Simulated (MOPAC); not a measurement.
Polarizability calculation of C3H6PSi (charge −1)

System: C3H6PSi, charge −1.
Method: MNDO, closed shell (MOPAC 23.2.5).

The geometry comes from this level: GFN2-xTB.

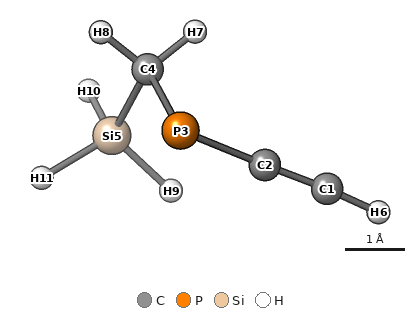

**Figure 1.** The structure as given in the input (ball-and-stick view, seen at a tilt; atoms are numbered from 1 in the order of the input).

### Input file (mol.mop)
```
MNDO CHARGE=-1 1SCF STATIC AUX(PRECISION=6) T=10M THREADS=1
polarizability of C3H6PSi

C     -1.103510     2.045380     1.529700
C     -0.386360     1.069150     1.523380
P      0.628590    -0.322110     1.707870
C      0.004690    -1.242530     0.181020
Si     0.673250    -0.391240    -1.357060
H     -1.684140     2.920700     1.450670
H     -1.086780    -1.289320     0.196230
H      0.383550    -2.264990     0.263960
H      0.276540     1.014150    -1.456220
H      0.159040    -1.035040    -2.599520
H      2.135130    -0.504160    -1.440040
```

Run as:
```bash
mopac mol.mop
```

### Log
```
MOPAC v23.2.5
MNDO CALCULATION RESULTS

 *  MNDO       - The MNDO Hamiltonian to be used
 *  STATIC     - CALCULATE STATIC FIELD POLARIZABILITIES
 *
 *
 *
 *                 CHARGE ON SYSTEM = -1
 *
 *
 *
 *  1SCF       - DO 1 SCF AND THEN STOP
 *  THREADS=1  - MULTI-THREADING NOT USED
 *  AUX        - OUTPUT AUXILIARY INFORMATION
MNDO CHARGE=-1 1SCF STATIC AUX(PRECISION=6) T=10M THREADS=1
 polarizability of C3H6PSi

   ATOM   CHEMICAL          X               Y               Z
  NUMBER   SYMBOL      (ANGSTROMS)     (ANGSTROMS)     (ANGSTROMS)

     1       C         -1.10351000  *   2.04538000  *   1.52970000  *
     2       C         -0.38636000  *   1.06915000  *   1.52338000  *
     3       P          0.62859000  *  -0.32211000  *   1.70787000  *
     4       C          0.00469000  *  -1.24253000  *   0.18102000  *
     5      Si          0.67325000  *  -0.39124000  *  -1.35706000  *
     6       H         -1.68414000  *   2.92070000  *   1.45067000  *
     7       H         -1.08678000  *  -1.28932000  *   0.19623000  *
     8       H          0.38355000  *  -2.26499000  *   0.26396000  *
     9       H          0.27654000  *   1.01415000  *  -1.45622000  *
    10       H          0.15904000  *  -1.03504000  *  -2.59952000  *
    11       H          2.13513000  *  -0.50416000  *  -1.44004000  *

          CARTESIAN COORDINATES

    NO.       ATOM           X           Y           Z

     1         C         -1.1035      2.0454      1.5297
     2         C         -0.3864      1.0692      1.5234
     3         P          0.6286     -0.3221      1.7079
     4         C          0.0047     -1.2425      0.1810
     5        Si          0.6733     -0.3912     -1.3571
     6         H         -1.6841      2.9207      1.4507
     7         H         -1.0868     -1.2893      0.1962
     8         H          0.3836     -2.2650      0.2640
     9         H          0.2765      1.0142     -1.4562
    10         H          0.1590     -1.0350     -2.5995
    11         H          2.1351     -0.5042     -1.4400

           Empirical Formula: C3 H6 P Si  =    11 atoms

      MOLECULAR POINT GROUP   :   C1

      RHF CALCULATION, NO. OF DOUBLY OCCUPIED LEVELS = 14

 -------------------------------------------------------------------------------
 MNDO CHARGE=-1 1SCF STATIC AUX(PRECISION=6) T=10M THREADS=1
 polarizability of C3H6PSi

     1SCF WAS SPECIFIED, SO BFGS WAS NOT USED
     SCF FIELD WAS ACHIEVED

                              MNDO CALCULATION

          FINAL HEAT OF FORMATION =         18.23105 KCAL/MOL =      76.27873 KJ/MOL

          COSMO AREA              =        147.32 SQUARE ANGSTROMS
          COSMO VOLUME            =        143.99 CUBIC ANGSTROMS

          IONIZATION POTENTIAL    =          2.307984 EV
          HOMO LUMO ENERGIES (EV) =         -2.308  5.781
          NO. OF FILLED LEVELS    =         14
          MOLECULAR WEIGHT        =        101.1397         POINT GROUP:  C1

          MOLECULAR DIMENSIONS (Angstroms)

            Atom       Atom       Distance
            H    10    H     6     5.95393
            H     9    H     8     3.55504
            H     7    H    11     2.75658

          SCF CALCULATIONS        =          1

          WALL-CLOCK TIME         =      0.008 SECONDS
          COMPUTATION TIME        =      0.013 SECONDS

   ATOM   CHEMICAL          X               Y               Z
  NUMBER   SYMBOL      (ANGSTROMS)     (ANGSTROMS)     (ANGSTROMS)

     1       C         -1.10351000  *   2.04538000  *   1.52970000  *
     2       C         -0.38636000  *   1.06915000  *   1.52338000  *
     3       P          0.62859000  *  -0.32211000  *   1.70787000  *
     4       C          0.00469000  *  -1.24253000  *   0.18102000  *
     5      Si          0.67325000  *  -0.39124000  *  -1.35706000  *
     6       H         -1.68414000  *   2.92070000  *   1.45067000  *
     7       H         -1.08678000  *  -1.28932000  *   0.19623000  *
     8       H          0.38355000  *  -2.26499000  *   0.26396000  *
     9       H          0.27654000  *   1.01415000  *  -1.45622000  *
    10       H          0.15904000  *  -1.03504000  *  -2.59952000  *
    11       H          2.13513000  *  -0.50416000  *  -1.44004000  *

                             CARTESIAN COORDINATES

   1    C       -1.103510000     2.045380000     1.529700000
   2    C       -0.386360000     1.069150000     1.523380000
   3    P        0.628590000    -0.322110000     1.707870000
   4    C        0.004690000    -1.242530000     0.181020000
   5   Si        0.673250000    -0.391240000    -1.357060000
   6    H       -1.684140000     2.920700000     1.450670000
   7    H       -1.086780000    -1.289320000     0.196230000
   8    H        0.383550000    -2.264990000     0.263960000
   9    H        0.276540000     1.014150000    -1.456220000
  10    H        0.159040000    -1.035040000    -2.599520000
  11    H        2.135130000    -0.504160000    -1.440040000

           Empirical Formula: C3 H6 P Si  =    11 atoms

      MOLECULAR POINT GROUP   :   C1

                  EIGENVALUES
 -29.81222 -26.04843 -16.22113 -14.72244 -11.99294  -9.85298  -8.25926  -7.83732
  -7.58989  -7.33945  -6.29015  -6.16222  -4.71473  -2.30798   5.78118   6.00639
   6.33653   6.70598   6.93960   7.14242   7.83002   8.21092   8.88683   9.70377
  10.05531  12.70215

              NET ATOMIC CHARGES AND DIPOLE CONTRIBUTIONS

  ATOM NO.   TYPE          CHARGE      No. of ELECS.   s-Pop       p-Pop
    1          C          -0.398784        4.3988     1.23330     3.16549
    2          C          -0.067744        4.0677     1.28127     2.78647
    3          P          -0.524182        5.5242     1.81921     3.70497
    4          C          -0.339444        4.3394     1.28745     3.05200
    5         Si           1.418920        2.5811     1.04815     1.53293
    6          H           0.115817        0.8842     0.88418
    7          H          -0.023141        1.0231     1.02314
    8          H          -0.015285        1.0153     1.01529
    9          H          -0.366816        1.3668     1.36682
   10          H          -0.422737        1.4227     1.42274
   11          H          -0.376604        1.3766     1.37660
 DIPOLE           X         Y         Z       TOTAL
 POINT-CHG.     0.705    -0.917    -3.680     3.857
 HYBRID        -1.836     0.776    -1.055     2.255
 SUM           -1.130    -0.141    -4.735     4.870

          ATOMIC ORBITAL ELECTRON POPULATIONS

     Atom    s        px        py        pz
    1  C   1.23330   1.07292   0.98806   1.10451
    2  C   1.28127   0.91504   0.94302   0.92841
    3  P   1.81921   1.42063   1.00216   1.28218
    4  C   1.28745   0.93600   0.98787   1.12813
    5 Si   1.04815   0.49581   0.50990   0.52721
    6  H   0.88418
    7  H   1.02314
    8  H   1.01529
    9  H   1.36682
   10  H   1.42274
   11  H   1.37660

    THE F-F METHOD IS PERFORMED USING BOTH AN ENERGY
    AND DIPOLE MOMENT EXPANSION.  THESE RESULTS ARE
    LISTED BELOW AS "H.o.F." AND "Dipole", RESPECTIVELY.

          MOLECULAR WEIGHT =  101.14

          ROTATIONAL CONSTANTS IN CM(-1)

          A =    0.15838276   B =    0.06705297   C =    0.05204956

           PRINCIPAL MOMENTS OF INERTIA IN UNITS OF 10**(-40)*GRAM-CM**2

          A =      176.7412   B =      417.4722   C =      537.8095

 ROTATION MATRIX FOR ORIENTATION OF MOLECULE:

         0.292602   -0.379485    0.877710
        -0.491263    0.727832    0.478457
        -0.820393   -0.571184    0.026538

          CARTESIAN COORDINATES

    NO.       ATOM         X         Y         Z

     1         C       -2.2352    1.3914   -0.1440
     2         C       -1.5406    0.4123    0.0182
     3         P       -0.7115   -1.0908    0.2483
     4         C        0.8107   -0.6518   -0.7802
     5        Si        1.8500    0.5926    0.1731
     6         H       -2.7703    2.2940   -0.2369
     7         H        0.5019   -0.2804   -1.7602
     8         H        1.3558   -1.5872   -0.9347
     9         H        1.1248    1.8227    0.4947
    10         H        3.0351    1.0288   -0.6193
    11         H        2.4013    0.0030    1.3999

 ENERGY OF "REORIENTED" SYSTEM WITHOUT FIELD:       18.23105 Kcal/mol

 APPLIED ELECTRIC FIELD MAGNITUDE:         0.10284 VOLTS PER ANGSTROM
    Step  1 of 36 done (+X)
    Step  2 of 36 done (-X)
    Step  3 of 36 done (+2X)
    Step  4 of 36 done (-2X)
    Step  5 of 36 done (+Y)
    Step  6 of 36 done (-Y)
    Step  7 of 36 done (+2Y)
    Step  8 of 36 done (-2Y)
    Step  9 of 36 done (+Y+X)

                     H.o.F.         Dipole

     X             -2.082032      -1.425306
     Y             -1.868191      -1.192164
     X              0.834235       0.466433

 MAGNITUDE:         2.919066       1.915806  (A.U.)
                    7.419525       4.869494  (DEBYE)

 Polarizability Tensor from Heat of Formation:

                     1          2          3
 ------------------------------------------
          1  65.263081
          2 -18.406610  64.142902
          3  -5.551789  -8.791632  45.762498

    ROOT NO.    1           2           3

            35.79621    56.12257    83.24971

         1   0.46126     0.53932    -0.70454
         2   0.52203     0.47711     0.70700
         3   0.71745    -0.69390    -0.06147

 Polarizability Tensor from Dipole Moment:

                     1          2          3
 ------------------------------------------
          1  65.219050
          2 -18.426029  64.114562
          3  -5.503002  -8.809014  45.753515

    ROOT NO.    1           2           3

            35.78437    56.06395    83.23880

         1   0.46135     0.53984    -0.70408
         2   0.52292     0.47564     0.70733
         3   0.71674    -0.69451    -0.06286

 Average Polarizability from:     H.o.F         Dipole
                               58.389494      58.362376  A.U.
                                8.652155       8.648137  ANG.**3
                            1.730384D-23   1.729581D-23  ESU

 *                    *
 * JOB ENDED NORMALLY *
 *                    *

 TOTAL JOB TIME:             0.07 SECONDS

 == MOPAC DONE ==
```

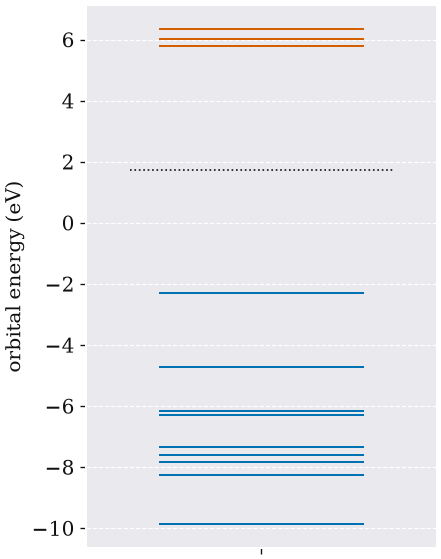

**Figure 2.** Orbital energies near the frontier; the dotted line parts filled from empty levels, and levels within 0.02 eV of each other stand side by side. Highest filled −2.31 eV, lowest empty 5.78 eV, 8.09 eV apart.

### Results in brief

- outcome: converged
- heat of formation: 18.23 kcal/mol
- basis functions: 26
- HOMO: −2.31 eV
- LUMO: 5.78 eV
- hardware: 1 thread of Arm Neoverse N1, 54 GiB of memory available, shared host
- peak memory: 0.076 GiB

MOPAC's energies along a path are heats of formation.
